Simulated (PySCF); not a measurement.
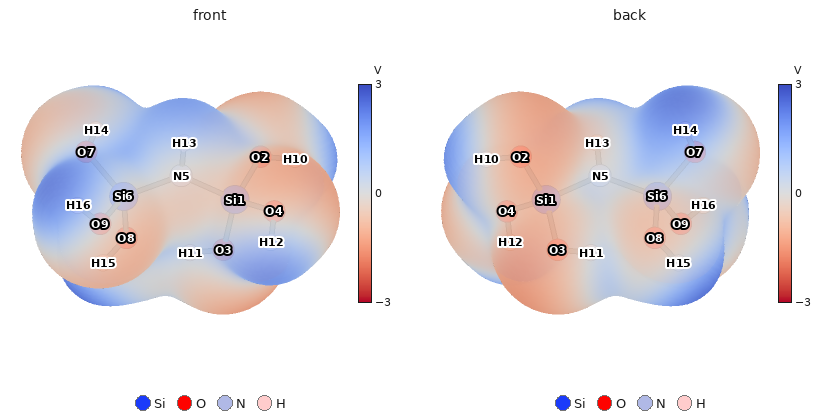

*H$_{7}$NO$_{6}$Si$_{2}$. The electrostatic potential painted on the density surface at 0.001 e/bohr³, seen from the front and from behind; red is negative and blue positive.*

Geometry: PBE0-D3(BJ)/def2-SVP.

Method: wB97X-D/def2-SVPD, SCF density, gas phase in PySCF 2.14.0.

```xyz
16

Si    1.1833    0.8710    0.7202
O     0.7927    2.2388    1.5585
O     1.6443    1.0820   -0.8411
O     2.4667    0.2320    1.5487
N    -0.2543   -0.0990    0.7330
Si   -1.1346   -0.8139   -0.5449
O    -2.7613   -0.6990   -0.2697
O    -0.6095   -0.0168   -1.9138
O    -0.8835   -2.4167   -0.8470
H     1.5484    2.6931    1.9428
H     0.9322    0.8867   -1.4751
H     3.0157   -0.3689    1.0375
H    -0.6646   -0.2227    1.6555
H    -3.0827    0.1611    0.0158
H    -0.6583   -0.5467   -2.7164
H    -1.5689   -3.0150   -0.5376
```

Q: Where is the surface potential most negative and most positive?

A: The most negative region (about −1.4 V) lies over O3, the most positive (about +2.2 V) over H14 and H15. O3 is a likely acceptor of a hydrogen bond.

Run time: the TDDFT wB97X-D/def2-SVPD run behind this (16 atoms in its input) needed 2.4 min (wall time) on one thread of Intel Xeon at 2.7 GHz, with a peak memory of 1.2 GiB. The host was shared with other jobs.
